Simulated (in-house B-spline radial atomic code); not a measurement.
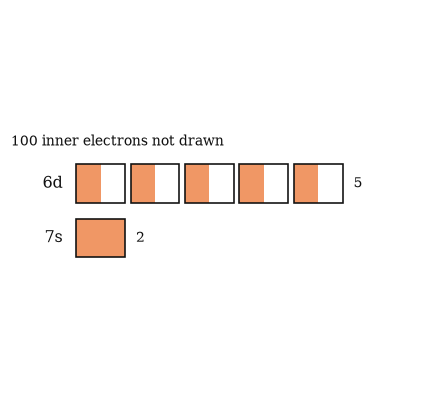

Figure 1. The outer shells as the input fills them: a box for each of the 2l + 1 orbitals, shaded by the share of the shell that is filled, with the electron count at the right.

**RPA and GW calculation for Cn⁵⁺**

- system: Cn⁵⁺, configuration [Rn] 5f14 6d5 7s2.
- method: RPA, second-order and SOSEX correlation energies and G0W0 (contour deformation) on a scalar-relativistic (spin-free one-electron X2C) mean field, all electrons, B-spline basis (in-house B-spline radial atomic code)

## Input
```
Z = 112
electrons = 107.0
configuration = [Rn] 5f14 6d5 7s2
hamiltonian = x2c
method = camb3lyp
lmax = 9
rms_radius = 6.071585889341805
spin_polarised = True
box_radius = 10.43
intervals = 66
```

Hardware: 1 CPU thread, shared host.

The run was one of a batch that the task file lists, launched with:
```bash
python <driver script> task.json out
```

The program writes its results to a structured record and prints no log; tables and figures of this report are taken from that record.

## Outcome

- outcome: refused by the program

## Diagnosis

The program refused the input; the driver noted: an empty level lies below or at an occupied one.

The run behind this lasted 1.7 s of wall time on one thread (processor not recorded).
